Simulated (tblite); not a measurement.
**C6H16AlP: frequency calculation**

The run: frequency calculation of C6H16AlP, SMILES CC(C)[P+]1([AlH3-])CCC1. Method and program: GFN2-xTB harmonic vibrations, gas phase (tblite 0.8.0).

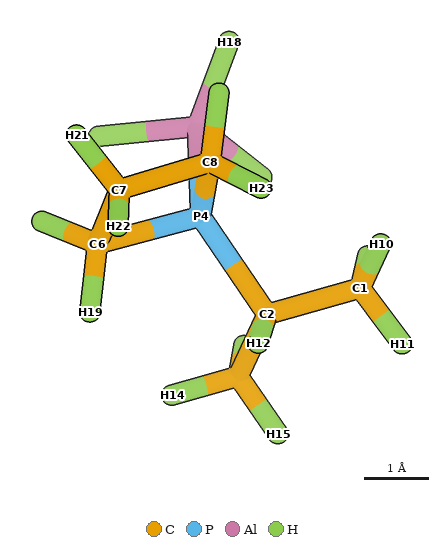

Fig. 1: The input geometry (stick view, seen at a tilt; atoms are numbered from 1 in the order of the input). Sticks mark near contacts.

### Input
```
{"job": {"kind": "ir", "xc": "GFN2-xTB", "basis": "xTB"}, "charge": 0, "multiplicity": 1}
C      1.807135     0.435200     1.467025
C      1.251886    -0.458769     0.362971
C      2.158431    -0.450684    -0.863619
P     -0.390072     0.238826    -0.149830
Al    -0.652469     2.536438    -1.062660
C     -1.265094    -1.162581    -1.004869
C     -2.200934    -1.387778     0.198073
C     -1.588935    -0.341514     1.149138
H      1.877261     1.461976     1.107322
H      1.158821     0.423892     2.342093
H      2.799571     0.103402     1.767765
H      1.119205    -1.483135     0.732565
H      2.232761     0.563013    -1.257930
H      1.760930    -1.093493    -1.647818
H      3.157627    -0.797760    -0.605602
H      0.840108     3.027821    -1.019006
H     -1.258648     2.108555    -2.449736
H     -1.642155     3.054898     0.045840
H     -0.618738    -2.009276    -1.234718
H     -1.774230    -0.850752    -1.916262
H     -3.240622    -1.169865    -0.041026
H     -2.151025    -2.402623     0.592152
H     -1.109586    -0.763485     2.032239
H     -2.282960     0.437457     1.463449
```

The first line tells a small driver script what to run in tblite; the rest is the geometry in Å.

Hardware: 1 CPU thread, shared host.

Run as:
```bash
OMP_NUM_THREADS=1 python <driver script> task.json out
```

### The program's output
```
mode    cm-1     km/mol
  1     -63.0      0.29
  2     -48.1      0.19
  3      36.9      0.98
  4      67.4      0.07
  5      80.5      0.09
  6     136.6      0.00
  7     148.7      0.41
  8     196.9      0.01
  9     224.4      0.32
 10     259.5      0.24
 11     302.2      1.30
 12     305.2      0.54
 13     376.4      3.68
 14     381.7      3.23
 15     409.8      2.24
 16     565.0     19.25
 17     671.4      8.36
 18     713.4     10.23
 19     732.2    983.98
 20     735.2     14.77
 21     743.0    294.55
 22     745.9    258.78
 23     758.7     32.90
 24     801.0     28.28
 25     894.3      9.26
 26     924.2      6.19
 27     937.5      2.89
 28     980.5      0.00
 29     992.5      1.55
 30     999.0      0.22
 31    1039.5      2.90
 32    1049.1      0.41
 33    1125.9      0.05
 34    1164.0      2.17
 35    1165.3      2.69
 36    1169.2      0.17
 37    1181.7      2.81
 38    1197.4      0.01
 39    1226.5     15.89
 40    1278.3      0.48
 41    1284.3      0.46
 42    1403.8      8.25
 43    1415.7      5.40
 44    1427.7      0.27
 45    1429.5      3.62
 46    1479.6      0.67
 47    1482.5      1.15
 48    1486.0      0.96
 49    1490.0      7.17
 50    1493.0      5.87
 51    1648.1     63.29
 52    1653.7    406.11
 53    1656.1    396.58
 54    2891.6     24.92
 55    2971.7      6.19
 56    2976.5      3.26
 57    2985.4      1.53
 58    2988.5     11.16
 59    2996.5     48.48
 60    3003.0      2.98
 61    3007.3     38.30
 62    3010.5     33.64
 63    3013.1      8.81
 64    3016.2     31.91
 65    3021.8     25.45
 66    3022.0     36.52
```

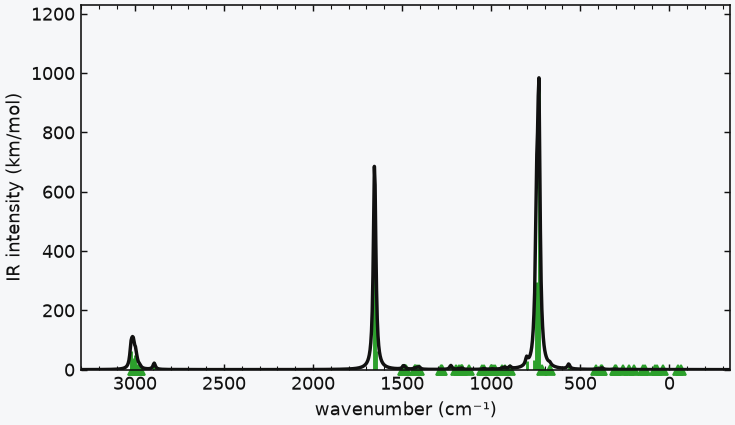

Fig. 2: Harmonic infrared spectrum, unscaled: sticks (degenerate modes added up, dark ones marked on the axis) with a Lorentzian envelope of 16 cm⁻¹ full width, scaled to the tallest stick; imaginary modes are drawn at negative wavenumbers. 66 modes from 63i to 3022 cm⁻¹, 2 imaginary beyond 8i (63i, 48i cm⁻¹): not a minimum. The strongest line is at 732 cm⁻¹ (984 km/mol).

### Key numbers

| quantity | value |
| --- | --- |
| outcome | converged |
| total energy | −669.4370 eV |
| zero-point energy | 121.4730 kcal/mol |
| wall time | 1.2 s |
| peak memory | 0.18 GiB |

Hardware: one thread of Arm Neoverse V1. The machine was shared with other jobs.
